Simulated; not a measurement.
Single-point calculation, with input and output: W3B3

- system: W3B3, multiplicity 2
- method: UKS PBE-d4/def2-SVP

The geometry comes from this level: PBE-D4/def2-SVP.

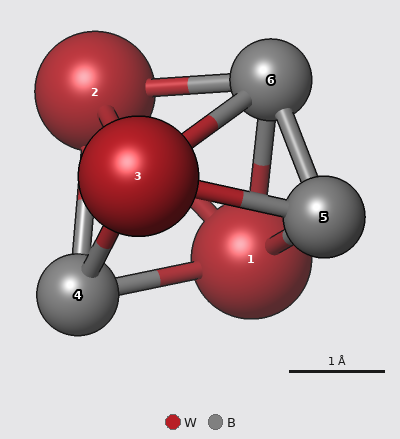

**Figure 1.** The structure as given in the input (ball-and-stick view, seen at a tilt; atoms are numbered from 1 in the order of the input). Sticks mark near contacts. Bond lengths as drawn: B–B 1.74 Å, B–W 2.05 to 2.25 Å and W–W 2.42 Å.

Input
```yaml
crystal:
  periodic: [true, true, true]
  atoms:
    - {symbol: W, position_ang: [0.213951, -1.434925, -0.065792]}
    - {symbol: W, position_ang: [-1.543092, 0.061380, 0.655926]}
    - {symbol: W, position_ang: [0.461270, 1.353234, 0.255147]}
    - {symbol: B, position_ang: [0.488156, -0.225977, 1.587003]}
    - {symbol: B, position_ang: [1.058022, 0.048477, -1.236467]}
    - {symbol: B, position_ang: [-0.678298, 0.197811, -1.195817]}
basis:
  gaussian: {orbitals: def2-SVP, fitting: {mean_field: cc-pVTZ-jkfit}, point_charges: [{charge: 2.00, position_ang: [5.512, 0.731, 0.883]}]}
magnetization: {spin_polarized: true, initial_magnetization: 1}
hamiltonian: {xc: {name: PBE}, dispersion: d4}
scf: {omitted_lower_state_checks: [starts]}
```

Run on 4 threads of Arm Neoverse V1, 23 GiB of memory available, shared host.

Launch command:
```bash
dft run in.yaml --threads 4 --pin off --events-out ev --progress --plain --max-ram 4787MiB
```

Log
```
Error: YAML parse error: error: line 2 column 3: crystal: missing field `lattice` (a structure is typed as `lattice` and `atoms`, a molecule's as `atoms` in Å alone, or read from a run's directory, `checkpoint`)
 --> <input>:2:3
  |
1 | crystal:
2 |   periodic: [true, true, true]
  |   ^ crystal: missing field `lattice` (a structure is typed as `lattice` and `atoms`, a molecule's as `atoms` in Å alone, or read from a run's directory, `checkpoint`)
3 |   atoms:
4 |     - {symbol: W, position_ang: [0.213951, -1.434925, -0.065792]}
  |
```

What the run reported

```tsv
quantity	value
outcome	refused by the program
```

This input holds a deliberate fault: periodic. The program refused the input: “YAML parse error: error: line 2 column 3: crystal: missing field `lattice` (a structure is typed as `lattice` and `atoms`, a molecule's as `atoms` in Å alone, or read from a run's directory, `checkpoint`) --> <input>:2:3 | 1 | crystal: 2 | periodic: [true, true, true] | ^ crystal: missing field `lattice` (a structure …”

Run time: the run behind this (6 atoms in its input) lasted 0.05 s of wall time on 4 threads of Arm Neoverse V1. The machine was shared, so the time is rough. The program was a development build.
